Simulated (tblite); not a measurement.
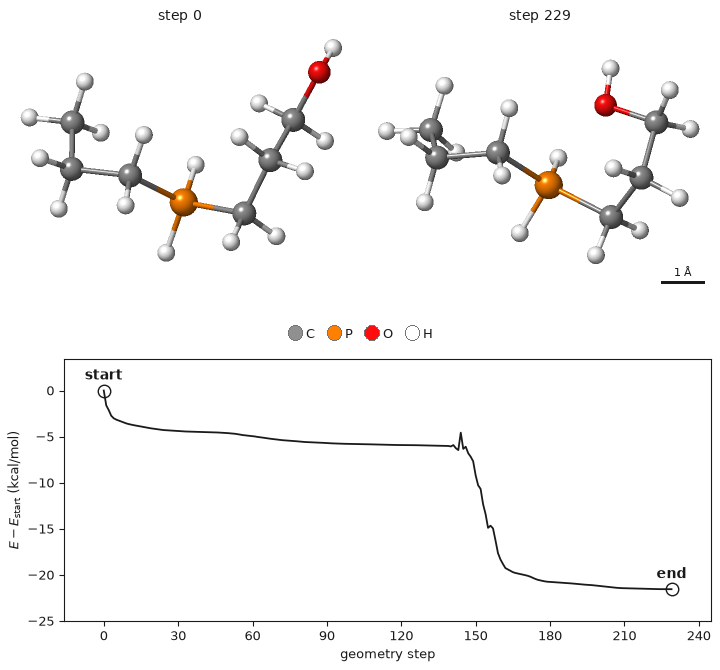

First and last geometry of a relaxation of C₆H₁₆OP (charge +1), with the history of the run. A ball-and-stick model, seen at a tilt.

The calculation used GFN2-xTB geometry optimisation, gas phase (tblite 0.8.0). 

### What do the curves and the structures tell?

It converged. The atom that moves furthest after the best rigid fit is an H atom (2.20 Å). Largest moves by element: H 2.20 Å, O 2.08 Å, C 0.57 Å, P 0.42 Å. Some distances before and after: O–P 4.594 → 2.340 Å, H–P 1.406 → 1.368 Å, C–H 1.106 → 1.091 Å, C–C 1.511 → 1.526 Å. Bond angles that change, for instance: C–P–C 102.4° → 115.9°, C–P–H 111.9° → 101.1°, C–P–H 111.3° → 102.2°. Among other motions, groups turn about C–C by about 135°, C–P by about 25°. The energy falls by 21.6 kcal/mol in 229 geometry steps. Cost: 8.2 s on 1 thread of Intel(R) Xeon(R) Processor @ 2.50GHz, on a shared host.

```csv
step,"E − E(0), kcal/mol"
0,0.00
1,-1.61
2,-2.12
3,-2.73
4,-3.01
5,-3.15
6,-3.25
7,-3.36
8,-3.47
9,-3.56
10,-3.64
22,-4.22
33,-4.44
45,-4.54
56,-4.83
68,-5.26
79,-5.53
91,-5.72
102,-5.80
114,-5.90
125,-5.93
137,-5.99
148,-7.18
160,-18.33
171,-20.10
183,-20.82
194,-21.06
206,-21.38
217,-21.51
229,-21.55
```
